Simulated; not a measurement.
# GeF2 (model cell, started as rutile): following an unstable mode

Aim: this structure of GeF2 (model cell, started as rutile) is to be tested for unstable modes, and one is followed downhill.

Program: an electronic-structure code. Level of theory: DFT PBE, scalar-relativistic, plane waves, PAW. Results are calculated unless marked as measured.

The structure was built from a prototype and need not be the compound's stable phase.

**1. The structure**

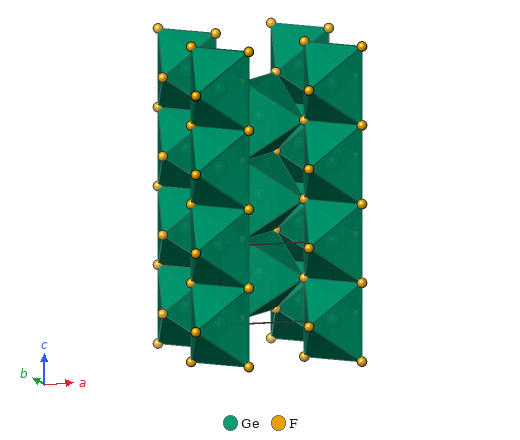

The starting structure, seen slightly off an axis (germanium teal, fluorine orange). 1×1×3 cells are drawn. Some periodic images of atoms are drawn too.

**2. The dispersion**

The cell comes from relaxations at this level that are not shown. Stability and thermal properties need the whole zone. Linear response on a 2×2×4 q mesh gives force constants as far as a supercell of that size would, and the tensors from the zone-centre run are typed in so that the long-range dipole term is interpolated apart.

The input, input.yaml:

```yaml
crystal:
  lattice:
    - [5.2390464767, 0.0, 0.0]
    - [0.0, 5.2390464767, 0.0]
    - [0.0, 0.0, 3.5488479333]
  atoms:
    - { symbol: Ge, position: [0.0, 0.0, 0.0] }
    - { symbol: Ge, position: [0.5, 0.5, 0.5] }
    - { symbol: F, position: [0.3030272295, 0.3030272295, 0.0] }
    - { symbol: F, position: [0.6969727705, 0.6969727705, 0.0] }
    - { symbol: F, position: [0.8030272295, 0.1969727705, 0.5] }
    - { symbol: F, position: [0.1969727705, 0.8030272295, 0.5] }
kpoints:
  mp_grid: { grid: [4, 4, 8] }
hamiltonian:
  xc: pbe
scf:
  occupations: { method: fixed }
output:
  eigenvalues: true
phonons:
  method: dfpt
  qmesh: [2, 2, 4]
  temperatures: { t_max: 1000, t_step: 50 }
  qpath:
    path:
      - [[0.0, 0.0, 0.0], [0.0, 0.5, 0.0], [0.5, 0.5, 0.0], [0.0, 0.0, 0.0], [0.0, 0.0, 0.5], [0.0, 0.5, 0.5], [0.5, 0.5, 0.5], [0.0, 0.0, 0.5]]
      - [[0.0, 0.5, 0.0], [0.0, 0.5, 0.5]]
      - [[0.5, 0.5, 0.0], [0.5, 0.5, 0.5]]
    npoints: 10
  non_analytic_term:
    high_frequency_dielectric_tensor: [[3.6297, 0.0, 0.0], [0.0, 3.6297, 0.0], [0.0, 0.0, 3.6879]]
    born_effective_charges:
      - { species: Ge, tensor: [[3.208, 0.597, 0.0], [0.597, 3.208, 0.0], [0.0, 0.0, 3.7421]] }
      - { species: Ge, tensor: [[3.208, -0.597, 0.0], [-0.597, 3.208, 0.0], [0.0, 0.0, 3.7421]] }
      - { species: F, tensor: [[-1.604, -1.2559, 0.0], [-1.2559, -1.604, 0.0], [0.0, 0.0, -1.871]] }
      - { species: F, tensor: [[-1.604, -1.2559, 0.0], [-1.2559, -1.604, 0.0], [0.0, 0.0, -1.871]] }
      - { species: F, tensor: [[-1.604, 1.2559, 0.0], [1.2559, -1.604, 0.0], [0.0, 0.0, -1.871]] }
      - { species: F, tensor: [[-1.604, 1.2559, 0.0], [1.2559, -1.604, 0.0], [0.0, 0.0, -1.871]] }
    source: "zone-centre run at this cell"
```

On the command line:

```console
$ dft run input.yaml --threads 8 --pin off --max-ram 14336MiB --backend cpu --events-out ev --progress --plain --runs-dir out
```

Numbers of over 12 decimals in the logs are rounded to 6 here.

The program printed:

```text
Warning: phonons: the dynamical matrix that this run interpolates holds no multipole term above the dipole-dipole one, and a site of this crystal is no centre of inversion, so its interpolated transverse optical and acoustic branches and sound speeds can stay off near Gamma, and the density of states and the thermodynamics with them. What a run solves at a wave vector of phonons.qpoints, Gamma apart, where the deck admits one, is free of this, and under fd what a larger phonons.supercell samples
Engine: dft, aarch64-unknown-linux-gnu
Pseudopotentials: kind: paw
Pseudopotential: Ge, paw, valence charge 14, recommended cutoff 420 eV (normal), Ge.paw
Pseudopotential: F, paw, valence charge 7, recommended cutoff 420 eV (normal), F.paw
Functional definition: PBE
  parameter kappa = 0.804
  parameter beta = 0.066725
  exchange = pbe_x(kappa = kappa, mu = beta*pi^2/3)
  correlation = pbe_c(beta = beta)
Crystal: 6 atoms, lattice volume = 97.407 Å³
Basis set: ecut = 420 eV, 1915 PW (Γ), exchange–correlation on 72×72×48 points (8 copies of the dense FFT grid, shifted against one another)
Bands: 34, of which v1, the nominal top of the filled ones, is band 28 counted from 1 (27 counted from 0)
Symmetry: 16 space group operations
k-points: 30 of 128
Non-local potential: Ge, projectors of the file, l = 0: 2, l = 1: 2, l = 2: 3, l = 3: 1
Non-local potential: F, projectors of the file, l = 0: 2, l = 1: 2, l = 2: 1
PAW form: soft (Blöchl's): semilocal exchange-correlation on the pseudo side does not see the compensation charge
PAW one-centre angular grid: Ge, 590 points (default); XC on 64 Gauss nodes
PAW one-centre angular grid: F, 110 points (default); XC on 64 Gauss nodes
Initial density: superposition of atomic densities (neutral atoms: chi_scale 0, normalization atom), corrected by the library's trained network
Initial wavefunctions: pseudopotential atomic-orbital guess
Functional: x = pbe(κ = 0.804, μ = 0.219515), c = pbe(β = 0.066725)
SCF iter   1: F=—  HF=-11823.999544 eV  |F-HF|=—  |Δ(HF+E_count)|=         —  Δρ=2.88e-3  dr2=2.74e-3  ethr=1.77e-3  ⟨swp⟩=4.0  Hψ=3561  notcnv=0  defer=87
preconditioner: auto → Resta (q_TF=auto, 2.488 Å⁻¹)  ε∞=3.2  [insulator: Δε(μ)=3.017 eV  Ē_g=19.014 eV  n_scr=30 (ndim 8)  ℏωp=28.2 eV  f_vac=0.196  ε∞_Penn≈3.2]
SCF iter   2: F=—  HF=-11823.999345 eV  |F-HF|=—  |Δ(HF+E_count)|=   1.99e-4  Δρ=1.48e-3  dr2=5.01e-4  ethr=4.89e-6  ⟨swp⟩=2.0  Hψ=2161  notcnv=0  defer=119
SCF iter   3: F=—  HF=-11823.999605 eV  |F-HF|=—  |Δ(HF+E_count)|=   2.60e-4  Δρ=6.56e-4  dr2=1.28e-4  ethr=8.94e-7  ⟨swp⟩=2.0  Hψ=1841  notcnv=0  defer=114
SCF iter   4: F=—  HF=-11823.999771 eV  |F-HF|=—  |Δ(HF+E_count)|=   1.66e-4  Δρ=8.16e-5  dr2=5.20e-6  ethr=2.28e-7  ⟨swp⟩=2.0  Hψ=1447  notcnv=0  defer=112
SCF iter   5: F=—  HF=-11823.999784 eV  |F-HF|=—  |Δ(HF+E_count)|=   1.29e-5  Δρ=5.17e-5  dr2=1.53e-6  ethr=9.29e-9  ⟨swp⟩=2.0  Hψ=1809  notcnv=0  defer=51
SCF iter   6: F=—  HF=-11823.999782 eV  |F-HF|=—  |Δ(HF+E_count)|=   1.55e-6  Δρ=1.40e-5  dr2=1.94e-7  ethr=2.73e-9  ⟨swp⟩=2.0  Hψ=1809  notcnv=0  defer=51
SCF iter   7: F=—  HF=-11823.999783 eV  |F-HF|=—  |Δ(HF+E_count)|=   1.29e-7  Δρ=4.76e-6  dr2=1.50e-8  ethr=3.46e-10  ⟨swp⟩=2.0  Hψ=1809  notcnv=0  defer=51
SCF iter   8: F=—  HF=-11823.999783 eV  |F-HF|=—  |Δ(HF+E_count)|=   4.33e-9  Δρ=5.69e-7  dr2=2.99e-10  ethr=2.67e-11  ⟨swp⟩=2.0  Hψ=1809  notcnv=0  defer=51
SCF iter   9: F=-11823.999783 eV  HF=-11823.999783 eV  |F-HF|=0.00e0  |Δ(HF+E_count)|=  3.27e-10  Δρ=6.18e-8  dr2=3.13e-12  ethr=1.00e-12  ⟨swp⟩=8.9  Hψ=6106  notcnv=0
SCF 1 converged in 9 iterations: F = -11823.999783 eV  dr2 = 3.13e-12
  greatest PAW one-centre occupation: 0.999 electrons in one spin orbital (limit 2), on the Ge atom at site 0 (counted from 0), in its partial waves of l = 2
NSCF: frozen V_eff on 30 k-points
NSCF: frozen V_eff on 50 k-points
DFPT response loops at q = (0, 0, 0) (fractional): preconditioner auto → none (the input reference at scf.mixing.eps_inf says where Resta's filter doesn't serve); β = 0.50; Broyden in place of MSR1
NSCF: frozen V_eff on 160 k-points
DFPT response loops at q = (0, 0, 0.25) (fractional): mixed as the last ones told, above
NSCF: frozen V_eff on 100 k-points
DFPT response loops at q = (0, 0, -0.5) (fractional): mixed as the last ones told, above
NSCF: frozen V_eff on 100 k-points
DFPT response loops at q = (0, -0.5, 0) (fractional): mixed as the last ones told, above
NSCF: frozen V_eff on 160 k-points
DFPT response loops at q = (0, -0.5, 0.25) (fractional): mixed as the last ones told, above
NSCF: frozen V_eff on 100 k-points
DFPT response loops at q = (0, -0.5, -0.5) (fractional): mixed as the last ones told, above
NSCF: frozen V_eff on 100 k-points
DFPT response loops at q = (-0.5, -0.5, 0) (fractional): mixed as the last ones told, above
NSCF: frozen V_eff on 160 k-points
DFPT response loops at q = (-0.5, -0.5, 0.25) (fractional): mixed as the last ones told, above
NSCF: frozen V_eff on 100 k-points
DFPT response loops at q = (-0.5, -0.5, -0.5) (fractional): mixed as the last ones told, above
SCF converged after 9 iterations
Free energy (F): -11823.999783 eV
Harris-Foulkes:  -11823.999783 eV  (|F-HF|=0.00e0)
Internal energy: -11823.999783 eV  (E = F + TS)
E sigma→0 (E₀):  -11823.999783 eV
Fermi energy:    3.679640 eV
--- Per-component energies (eV) ---
  E_band       = -569.699934
  E_kinetic    = 1037.305452
  E_local      = -7550.890682  (includes V_loc(G=0)·N_el)
  E_nonlocal   = 1114.553237
  E_hartree    = 3109.363694
  E_xc         = -468.051776
  E_vxc        = -534.149232  (∫ρ·V_xc dr)
  E_paw        = -4822.533026  (= ΣΔE_a)
  E_vpaw       = -855.255109  (= ΣTr[D̂ρ^β])
  E_aug_tail   = 0.008984  (compensation charges beyond the density's cutoff)
  E_ewald      = -4243.755665
  E_smearing   = -0.000000  (= −TS)
  E_closure    = 0.000000  (closes the sum)
  Σ components = -11823.999783   (vs F -11823.999783, Δ=0.00e0)
--- Band table (eV; the first three rows and the last of 30) ---
  k-point 0: bands = [... 24 lower, 0.5357, 0.5357, 0.8124, 3.5855, 6.6807, 6.6807, 9.3442, 9.8682, ... 2 higher]
  k-point 1: bands = [... 24 lower, 0.5177, 0.5797, 0.7730, 3.6408, 6.9965, 6.9965, 8.9662, 9.8610, ... 2 higher]
  k-point 2: bands = [... 24 lower, 0.4537, 0.6556, 1.4938, 3.6796, 7.7614, 7.7614, 8.3885, 9.5842, ... 2 higher]
  k-point 29: bands = [... 24 lower, 0.4925, 0.4925, 2.4900, 2.4900, 8.5352, 8.5352, 8.8052, 8.8052, ... 2 higher]
--- Phonons (Γ-DFPT): 4 representative perturbations + reference (Σ response iterations 14) ---
  ASR residual: 3.413e-5 → 0.000e0 eV/Å²; symmetrization residual: 9.301e-6 eV/Å²
  ASR residual per site (eV/Å²): 3.41e-5 3.41e-5 9.50e-6 9.50e-6 9.50e-6 9.50e-6
  Γ frequencies (cm⁻¹): -192.42 -176.62 -176.62 -116.67 0.00 0.00 0.00 61.73 91.75 120.87 120.87 174.77 176.47 176.47 202.92 202.92 244.11 372.23
--- Phonons (arbitrary-q DFPT): 9 irreducible q on the 2×2×4 mesh ---
  q = [0.0000, 0.0000, 0.0000] (star 1, of the zone-centre solve; hermiticity 3.72e-6, symmetrization 4.53e-12): -192.42 -176.62 -176.62 -116.67 -0.00 -0.00 -0.00 61.73 91.75 120.87 120.87 174.77 176.47 176.47 202.92 202.92 244.11 372.23
  q = [0.0000, 0.0000, 0.2500] (star 2, 4 solved perturbations in 272 linear systems a pass and spin channel, the states on 80 of 128 k-point pairs; hermiticity 4.39e-7, symmetrization 5.04e-13): -181.76 -181.76 -124.83 49.86 49.86 86.38 109.45 109.45 120.74 126.00 126.00 155.98 162.18 175.33 175.33 212.39 349.73 360.94
  q = [0.0000, 0.0000, -0.5000] (star 1, 4 solved perturbations in 170 linear systems a pass and spin channel, the states on 50 of 128 k-point pairs; hermiticity 3.80e-7, symmetrization 3.26e-8): -190.42 -190.42 -72.72 -72.72 85.37 85.37 121.30 121.30 124.73 124.73 128.73 128.73 129.31 129.31 201.23 201.23 331.32 331.32
  q = [0.0000, -0.5000, 0.0000] (star 2, 6 solved perturbations on 50 of 128 k-point pairs; hermiticity 9.76e-6, symmetrization 4.88e-6): -157.14 -157.14 37.24 37.24 63.25 63.25 107.33 107.33 134.45 134.45 165.51 165.51 177.07 177.07 181.63 181.63 370.38 370.38
  q = [0.0000, -0.5000, 0.2500] (star 4, 6 solved perturbations on 80 of 128 k-point pairs; hermiticity 1.78e-5, symmetrization 8.89e-6): -187.87 -187.87 -60.93 -60.93 74.59 74.59 90.28 90.28 125.22 125.22 141.12 141.12 182.01 182.01 192.55 192.55 345.32 345.32
  q = [0.0000, -0.5000, -0.5000] (star 2, 6 solved perturbations on 50 of 128 k-point pairs; hermiticity 8.91e-6, symmetrization 4.43e-6): -216.29 -216.29 -180.62 -180.62 72.42 72.42 100.44 100.44 119.43 119.43 122.21 122.21 196.45 196.45 231.02 231.02 317.65 317.65
  q = [-0.5000, -0.5000, 0.0000] (star 1, 4 solved perturbations in 170 linear systems a pass and spin channel, the states on 50 of 128 k-point pairs; hermiticity 8.09e-6, symmetrization 3.95e-6): -169.16 -169.16 -162.13 -162.13 41.03 41.03 71.59 71.59 96.57 96.57 110.13 110.13 178.19 178.19 237.86 237.86 352.77 352.77
  q = [-0.5000, -0.5000, 0.2500] (star 2, 4 solved perturbations in 272 linear systems a pass and spin channel, the states on 80 of 128 k-point pairs; hermiticity 1.11e-5, symmetrization 7.28e-6): -173.44 -173.44 57.63 57.63 74.58 74.58 97.26 97.26 109.67 109.67 124.95 124.95 147.55 147.55 206.29 206.29 329.54 329.54
  q = [-0.5000, -0.5000, -0.5000] (star 1, 4 solved perturbations in 170 linear systems a pass and spin channel, the states on 50 of 128 k-point pairs; hermiticity 6.17e-6, symmetrization 3.07e-6): -181.42 -181.42 -59.84 -59.84 61.23 61.23 109.14 109.14 140.01 140.01 147.82 147.82 156.21 156.21 199.33 199.33 301.79 301.79
  sum rule: each row above includes the acoustic sum rule's correction from the zone centre's row sums; it moved no ω² by more than (0.45 cm⁻¹)²
  mesh force constants: q→R imaginary residual 1.41e-17; ASR residual 3.413e-5 → 0.000e0 eV/Å²; symmetrization residual 2.808e-15 eV/Å²
  interpolated dispersion: 94 rows × 18 modes
  density of states and harmonic sums: on the 12×12×20 q-mesh, interpolated from the force constants of a 2×2×4 supercell (with the dipole–dipole term of supplied tensors)
  largest difference from the sums on the solved wave vectors: F 5.57e-3 eV, S 6.76e-6 and C_V 2.65e-6 eV/K
  zero-point energy: 0.142758 eV/cell   skipped modes (ω ≤ 0): 1092, of them read as no rigid motion or as one in doubt: 1089 (3.553e0 modes/cell left out, lowest -216.29 cm⁻¹)   left out of the sums: 1.97e-1 of the cell's modes: C_V's classical limit lies that fraction below 3 k_B per atom; for a crystal, a wire or a layer, F and S can be off by more, and a phonons.interpolated_qmesh denser along its periods is the remedy for the sampling
```

The job ended after 1.9 min (8 threads of Arm Neoverse V2, shared host; peak memory 1.1 GiB; 14 min of CPU time).

In the SCF lines HF is the Harris–Foulkes energy and dr2 the Hartree energy of the density residual, in eV; the loop may stop once dr2 is under the threshold and the program's other checks hold. Hψ counts applications of the Hamiltonian.

A gap read on the k-mesh alone can miss the band edges.

Numbers from this step:

| Quantity | Value |
| --- | --- |
| gap on the k-mesh | 3.001 eV |
| volume per atom | 16.23 Å³ |
| sum-rule residual before enforcement | 3.41e-5 eV/Å² |
| lowest frequency on the path | -216.3 cm⁻¹ |
| point group | 4/mmm |
| highest frequency on the path or at a solved wavevector | 389.6 cm⁻¹ |
| highest optical mode at the zone centre (no LO-TO term) | 372.2 cm⁻¹ |
| lowest optical zone-centre mode | -192.4 cm⁻¹ |
| lowest mode on the q mesh (acoustic modes at Γ apart) | -216.3 cm⁻¹ |

Frequencies (cm⁻¹) solved at each irreducible wavevector; negative means imaginary. Frequencies by wavevector, by row:

```tsv
q in reciprocal lattice units	star	mode 1	mode 2	mode 3	mode 4	mode 16	mode 17	mode 18
0 0 0	1	-192.4	-176.6	-176.6	-116.7	202.9	244.1	372.2
0 0 0.25	2	-181.8	-181.8	-124.8	49.9	212.4	349.7	360.9
0 0 -0.5	1	-190.4	-190.4	-72.7	-72.7	201.2	331.3	331.3
0 -0.5 0	2	-157.1	-157.1	37.2	37.2	181.6	370.4	370.4
0 -0.5 0.25	4	-187.9	-187.9	-60.9	-60.9	192.6	345.3	345.3
0 -0.5 -0.5	2	-216.3	-216.3	-180.6	-180.6	231	317.6	317.6
-0.5 -0.5 0	1	-169.2	-169.2	-162.1	-162.1	237.9	352.8	352.8
-0.5 -0.5 0.25	2	-173.4	-173.4	57.6	57.6	206.3	329.5	329.5
-0.5 -0.5 -0.5	1	-181.4	-181.4	-59.8	-59.8	199.3	301.8	301.8
```

Interpolated from a 2×2×4 q mesh, with the LO-TO term (at Γ the limit along the path; where Γ stands inside the path, tables give the limit on arrival). Phonon branches along the path, in cm⁻¹:

```tsv
point	branch 1	branch 2	branch 3	branch 4	branch 15	branch 16	branch 17	branch 18
Γ	-192	-177	-117	0	203	244	372	377
X	-157	-157	37	37	182	182	370	370
M	-169	-169	-162	-162	238	238	353	353
Γ	-192	-177	-117	0	203	244	372	377
Z	-190	-190	-73	-73	201	201	331	331
R	-216	-216	-181	-181	231	231	318	318
A	-181	-181	-60	-60	199	199	302	302
Z	-190	-190	-73	-73	201	201	331	331
jump to X	-157	-157	37	37	182	182	370	370
R	-216	-216	-181	-181	231	231	318	318
jump to M	-169	-169	-162	-162	238	238	353	353
A	-181	-181	-60	-60	199	199	302	302
```

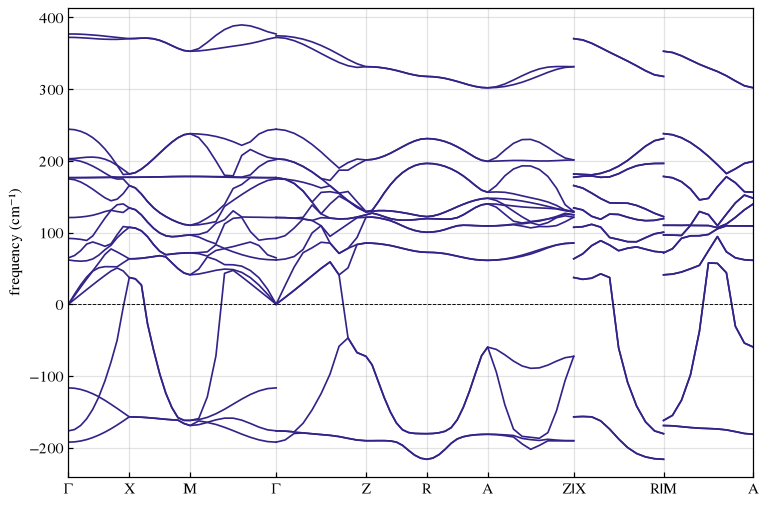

Phonon branches along the path.

Symmetry leaves 9 wavevectors to solve. The lowest mode among them, the acoustic zeros apart, lies at q = (0, -0.5, -0.5) and is imaginary, 216.3i cm⁻¹, so the energy falls along it.

**3. The mode frozen in, largest atomic shift 0 Å**

The mode followed lies at q = (0, -0.5, -0.5) with frequency 216.3i cm⁻¹ and is 2-fold degenerate, the softest among the wavevectors solved. At small amplitude the distorted cell has space group no. 14 by a symmetry search on the positions. The undistorted cell that holds it gives the zero of energy on the same k mesh.

System of this step: GeF2 (model cell, started as rutile). The structure is tetragonal, space group P4_2/mnm (No. 136). The conventional cell has a = 5.239 Å, b = 5.239 Å, c = 3.549 Å, α = 90.00°, β = 90.00°, γ = 90.00°. Ge has 6 F at 2.25 to 2.30 Å nearest. Nearest to F lie 3 Ge at 2.25 to 2.30 Å. Farther neighbours and most contacts between anions are not listed.

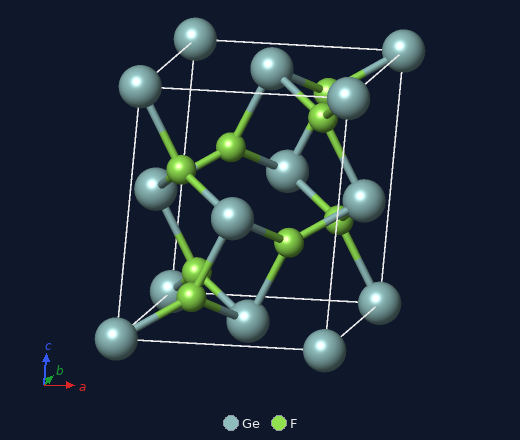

The cell of this step (germanium teal, fluorine green). Bonds to atoms that aren't drawn are left out. Some periodic images of atoms are drawn too.

The input, input.yaml:

```yaml
crystal:
  lattice:
    - [-5.2390464767, 0.0, 0.0]
    - [0.0, -5.2390464767, -3.5488479333]
    - [0.0, -5.2390464767, 3.5488479333]
  atoms:
    - { symbol: Ge, position: [0.0, 0.5, 0.5] }
    - { symbol: Ge, position: [0.0, 0.0, 0.0] }
    - { symbol: Ge, position: [0.5, 1.0, 0.5] }
    - { symbol: Ge, position: [0.5, 0.5, 0.0] }
    - { symbol: F, position: [0.6969727705, 0.3484863852, 0.3484863852] }
    - { symbol: F, position: [0.6969727705, 0.8484863852, 0.8484863852] }
    - { symbol: F, position: [0.3030272295, 0.1515136148, 0.1515136148] }
    - { symbol: F, position: [0.3030272295, 0.6515136148, 0.6515136148] }
    - { symbol: F, position: [0.1969727705, 0.1515136147, 0.6515136148] }
    - { symbol: F, position: [0.1969727705, 0.6515136147, 0.1515136148] }
    - { symbol: F, position: [0.8030272295, 0.8484863852, 0.3484863852] }
    - { symbol: F, position: [0.8030272295, 0.3484863852, 0.8484863852] }
kpoints:
  mp_grid: { grid: [4, 4, 4] }
hamiltonian:
  xc: pbe
scf:
  occupations: { method: gaussian, width: 0.02 }
output:
  forces: true
  stress: true
  eigenvalues: true
```

The program printed:

```text
[...]
Crystal: 12 atoms, lattice volume = 194.815 Å³
Basis set: ecut = 420 eV, 3815 PW (Γ), exchange–correlation on 72×90×90 points (8 copies of the dense FFT grid, shifted against one another)
Bands: 68, of which v1, the nominal top of the filled ones, is band 56 counted from 1 (55 counted from 0)
Symmetry: 16 space group operations
[...]
k-points: 21 of 64
[...]
k-point 0: bands = [... 52 lower, 0.8124, 3.1590, 3.1590, 3.5854, 6.6807, 6.6807, 7.0917, 7.0917, ... 5 higher]
  k-point 1: bands = [... 52 lower, 0.7732, 2.7477, 3.2323, 3.5332, 7.0518, 7.0616, 7.3711, 7.4754, ... 5 higher]
  k-point 2: bands = [... 52 lower, 1.7924, 1.7924, 3.3957, 3.3957, 7.7536, 7.7536, 7.8256, 7.8256, ... 5 higher]
  k-point 20: bands = [... 52 lower, 2.2290, 2.2290, 3.1590, 3.1590, 6.8687, 6.8687, 7.0917, 7.0917, ... 5 higher]
[key lines of the parts left out:]
SCF converged after 7 iterations
Free energy (F): -23647.999516 eV
Fermi energy:    5.180130 eV
P = ⅓ Tr σ = -0.0014 GPa (-0.014 kbar)
```

Run time: 1.9 s. Hardware: 8 threads; peak memory 0.92 GiB.

This step gave:

| Item | Value |
| --- | --- |
| pressure | -0.001448 GPa |
| energy from the undistorted cell | 0 meV/atom |

At this level the gap is 3.00 eV on the k-mesh of the self-consistent run, which can miss the band edges.

[end of part 1 of 3]

[Logs are printed without paths, hosts, clocks, repeated set-up lines and the standing remarks that a program may print on its own settings, such as how far it seeks lower states.]

[Hosts, paths, dates, database ids (printed as entryN), source tags and the programs' standing remarks are cut or masked in the printed files.]
